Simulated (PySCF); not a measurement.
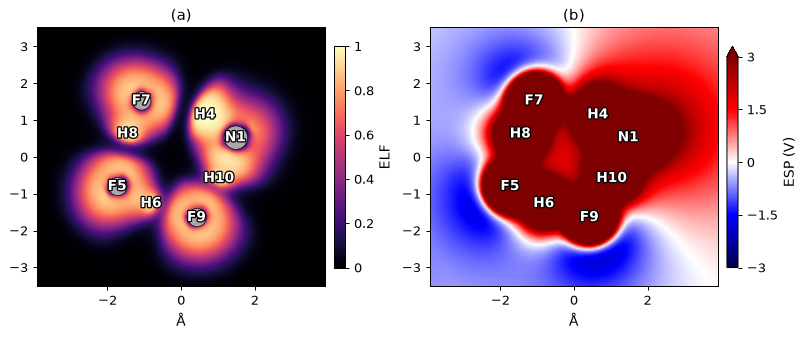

NH$_{4}$···HF···HF···F. (a) ELF; (b) molecular electrostatic potential on the plane of atoms H4, N1 and H10. Grey discs cover the atomic cores in the ELF map.

Geometry: PBE0-D3(BJ)/def2-SVPD.

Method: PySCF 2.14.0, wB97M-D3(BJ)/def2-TZVPD, SCF density, gas phase.

```xyz
10

N     0.0567    0.1326   -0.0542
H     0.4692    0.6736    0.7016
H    -0.7458   -0.3810    0.3013
H     0.7554   -0.5322   -0.4273
F     1.0046    0.2466   -3.3936
H     0.3435    0.8297   -2.8630
F     1.7783   -1.2614   -1.6749
H     1.5392   -0.7108   -2.4409
F    -0.4329    1.4364   -2.0239
H    -0.2392    0.8229   -0.9802
```

What does the map show?

Atoms in the plane: N, H and F.
F9···H10 (1.23 Å): the ELF climbs to about 0.85 towards the hydrogen, whose own shell it is.
F–H (0.97 Å): the ELF climbs to about 0.95 towards the hydrogen (an ordinary covalent bond to hydrogen).
N–H (1.03 Å): the ELF climbs to about 1 towards the hydrogen: a covalent bond by its length.
The ELF also peaks beside F5 and F7, away from the bonds: lone-pair regions.
Outside the dense part of the complex the potential is most negative (−1.8 V) near F9.

Cost: the PySCF run behind this (10 atoms in its input) took 74 s on one thread of Arm Neoverse V1, with a peak memory of 0.62 GiB. The host was shared with other jobs, which can slow a run.
